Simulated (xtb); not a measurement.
# GFN2-xTB run of C2H11GeNSi (SMILES CC[NH][GeH2][SiH3])

What is the vertical singlet–triplet gap of C2H11GeNSi at GFN2-xTB? 

Program for the calculation: xtb 6.7.1.

18 further runs of the same task are left out: 18 set aside as unsound or not needed.

## (1) Starting point

The species is C2H11GeNSi (16 atoms), meant as a singlet with charge 0. As SMILES, `CC[NH][GeH2][SiH3]`. The shape comes from GFN2-xTB, which is rough for such elements, and wasn't checked as a minimum. This is one conformer, not always the lowest.

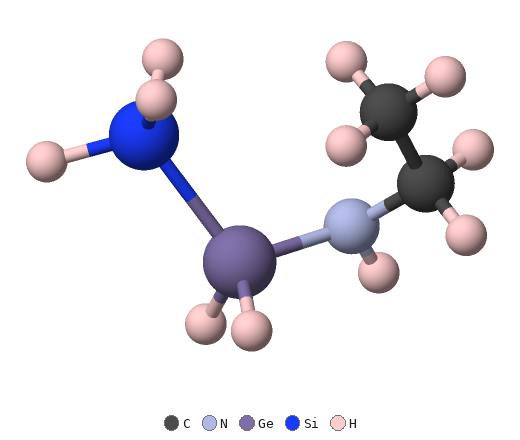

Viewed from a chosen angle; carbon dark grey, nitrogen light blue, germanium purple, silicon blue, hydrogen pink.

## (2) Energy and gradient at GFN2-xTB

The input, input.xyz:

```xyz
16

C      0.559860     1.616770    -0.269210
C      1.691950     0.605860    -0.226060
N      1.184670    -0.756480    -0.225120
Ge    -0.263160    -1.342640     0.734910
Si    -2.277640    -0.603910    -0.195570
H      0.959080     2.624050    -0.361380
H     -0.090800     1.413530    -1.116550
H     -0.027000     1.557400     0.647000
H      2.316470     0.809860     0.657650
H      2.326710     0.733570    -1.112600
H      1.961520    -1.404200    -0.209830
H     -0.048370    -2.840210     0.654100
H     -0.086900    -1.069310     2.237190
H     -2.164810    -0.458710    -1.648690
H     -2.699790     0.687550     0.355820
H     -3.341790    -1.573120     0.078330
```

Run with:

```console
$ xtb input.xyz --gfn 2 --json --grad > input.out 2> xtb.err
```

Output:

```text
* xtb version 6.7.1
[...]
          :  # basis functions                  43          :
[...]
          :  # electrons                        32          :
[...]
          :  Hamiltonian                  GFN2-xTB          :
[...]
          :  net charge                          0          :
          :  unpaired electrons                  0          :
[...]
   *** convergence criteria satisfied after 13 iterations ***
[...]
         ::                     SUMMARY                     ::
         :::::::::::::::::::::::::::::::::::::::::::::::::::::
         :: total energy             -16.468476769444 Eh    ::
         :: gradient norm              0.000898399278 Eh/a0 ::
         :: HOMO-LUMO gap              4.193674175170 eV    ::
         ::.................................................::
         :: SCC energy               -16.644225103249 Eh    ::
         :: -> isotropic ES            0.021213864490 Eh    ::
         :: -> anisotropic ES          0.004186401360 Eh    ::
         :: -> anisotropic XC          0.010314955741 Eh    ::
         :: -> dispersion             -0.011157504513 Eh    ::
         :: repulsion energy           0.175748333805 Eh    ::
         :: add. restraining           0.000000000000 Eh    ::
         :: total charge              -0.000000000000 e     ::
         :::::::::::::::::::::::::::::::::::::::::::::::::::::
[...]
        16        2.0000           -0.3525302              -9.5928 (HOMO)
        17                         -0.1984155              -5.3992 (LUMO)
[...]
     #   Z          covCN         q      C6AA      α(0)
     1   6 C        3.753    -0.106    22.593     6.778
     2   6 C        3.749     0.032    20.104     6.395
     3   7 N        2.602    -0.320    28.251     7.894
     4  32 Ge       3.650     0.107   169.952    23.419
     5  14 Si       3.689     0.430    98.964    19.056
     6   1 H        0.925     0.040     2.446     2.446
     7   1 H        0.925     0.046     2.377     2.411
     8   1 H        0.925     0.039     2.460     2.453
     9   1 H        0.923     0.007     2.938     2.680
    10   1 H        0.924     0.021     2.712     2.575
    11   1 H        0.861     0.140     1.467     1.898
    12   1 H        0.934    -0.071     4.650     3.372
    13   1 H        0.928    -0.073     4.687     3.386
    14   1 H        0.918    -0.092     5.296     3.599
[...]
     #   Z sym  total        # sym  WBO       # sym  WBO       # sym  WBO
 ---------------------------------------------------------------------------
     1   6 C    3.997 --     2 C    1.024     6 H    0.984     7 H    0.983
                             8 H    0.976
     2   6 C    3.989 --     1 C    1.024     3 N    1.017     9 H    0.974
                            10 H    0.973
     3   7 N    3.206 --     4 Ge   1.083     2 C    1.017    11 H    0.950
     4  32 Ge   3.686 --     3 N    1.083    12 H    0.862    13 H    0.835
                             5 Si   0.729
     5  14 Si   3.575 --    16 H    0.891    15 H    0.886    14 H    0.885
                             4 Ge   0.729
     6   1 H    0.998 --     1 C    0.984
     7   1 H    0.998 --     1 C    0.983
     8   1 H    0.998 --     1 C    0.976
     9   1 H    1.000 --     2 C    0.974
[...]
molecular dipole:
                 x           y           z       tot (Debye)
 q only:       -0.383       0.301      -0.189
   full:        0.087       0.337      -0.059       0.897
molecular quadrupole (traceless):
[...]
          | TOTAL ENERGY              -16.468476769444 Eh   |
          | GRADIENT NORM               0.000898399278 Eh/α |
          | HOMO-LUMO GAP               4.193674175170 eV   |
           -------------------------------------------------
[...]
```

Standard error:

```text
normal termination of xtb
```

Wall time 0.055 s (1 thread of Intel Xeon Platinum 8259CL at 2.50GHz (Skylake/Cascade Lake), shared host).

## (3) The triplet, same level

The input, coord:

```
$coord angs
     0.5598600     1.6167700    -0.2692100  C
     1.6919500     0.6058600    -0.2260600  C
     1.1846700    -0.7564800    -0.2251200  N
    -0.2631600    -1.3426400     0.7349100  Ge
    -2.2776400    -0.6039100    -0.1955700  Si
     0.9590800     2.6240500    -0.3613800  H
    -0.0908000     1.4135300    -1.1165500  H
    -0.0270000     1.5574000     0.6470000  H
     2.3164700     0.8098600     0.6576500  H
     2.3267100     0.7335700    -1.1126000  H
     1.9615200    -1.4042000    -0.2098300  H
    -0.0483700    -2.8402100     0.6541000  H
    -0.0869000    -1.0693100     2.2371900  H
    -2.1648100    -0.4587100    -1.6486900  H
    -2.6997900     0.6875500     0.3558200  H
    -3.3417900    -1.5731200     0.0783300  H
$end
```

Run with:

```console
$ xtb coord --grad --uhf 2 --gfn2 --parallel 1 | tee coord.out
```

Output, cut to the lines that bear on the results:

```text
* xtb version 6.7.1
[...]
          :  # basis functions                  43          :
[...]
          :  # electrons                        32          :
[...]
          :  Hamiltonian                  GFN2-xTB          :
[...]
          :  net charge                          0          :
          :  unpaired electrons                  2          :
[...]
   *** convergence criteria satisfied after 23 iterations ***
[...]
         ::                     SUMMARY                     ::
         :::::::::::::::::::::::::::::::::::::::::::::::::::::
         :: total energy             -16.284661885115 Eh    ::
         :: gradient norm              0.062820230899 Eh/a0 ::
         :: HOMO-LUMO gap              0.307251290458 eV    ::
         ::.................................................::
         :: SCC energy               -16.460410218920 Eh    ::
         :: -> isotropic ES            0.009705969431 Eh    ::
         :: -> anisotropic ES          0.004941470876 Eh    ::
         :: -> anisotropic XC         -0.000989311084 Eh    ::
         :: -> dispersion             -0.010953184876 Eh    ::
         :: repulsion energy           0.175748333805 Eh    ::
         :: add. restraining           0.000000000000 Eh    ::
         :: total charge              -0.000000000045 e     ::
         :::::::::::::::::::::::::::::::::::::::::::::::::::::
[...]
        17        0.9974           -0.1681958              -4.5768 (HOMO)
        18        0.0026           -0.1569046              -4.2696 (LUMO)
[...]
molecular dipole:
                 x           y           z       tot (Debye)
 q only:        0.520       0.219       0.181
   full:        1.199       0.085      -0.093       3.063
molecular quadrupole (traceless):
[...]
          | TOTAL ENERGY              -16.284661885115 Eh   |
          | GRADIENT NORM               0.062820230899 Eh/α |
          | HOMO-LUMO GAP               0.307251290458 eV   |
           -------------------------------------------------
[...]
```

Standard error:

```text
normal termination of xtb
```

Run time: 0.075 s. Hardware: 1 thread of Intel Xeon Platinum 8259CL at 2.50GHz (Skylake/Cascade Lake), shared host.

## (4) What came out

At GFN2-xTB:

| quantity | value |
| --- | --- |
| singlet: total energy | -16.46848 Eh |
| singlet: dipole moment | 0.90 D |
| singlet: HOMO energy | -9.59 eV |
| singlet: LUMO energy | -5.40 eV |
| singlet: HOMO–LUMO gap | 4.19 eV |
| singlet: dispersion energy | -29.29 kJ/mol |
| singlet: largest force on an atom | 0.027 eV/Å |
| singlet: mean polarisability (D4 model) | 95.7 bohr³ |
| triplet: total energy | -16.28466 Eh |
| triplet: dipole moment | 3.06 D |
| triplet: HOMO energy (partly filled) | -4.58 eV |
| triplet: LUMO energy | -4.27 eV |
| triplet: dispersion energy | -28.76 kJ/mol |
| triplet: largest force on an atom | 1.837 eV/Å |
| triplet: mean polarisability (D4 model) | 95.3 bohr³ |
| vertical energy of the triplet above the singlet | 5.002 eV |

The method runs without spin polarisation, so open shells lack the exchange term that lowers high spin: such gaps come out too high and can have the wrong sign. At this shape the triplet lies 5.00 eV (115 kcal/mol) above the singlet. Mulliken charges (singlet) run from -0.32 on N3 to +0.43 on Si5. Mulliken charges (triplet) run from -0.29 on N3 to +0.29 on Si5.
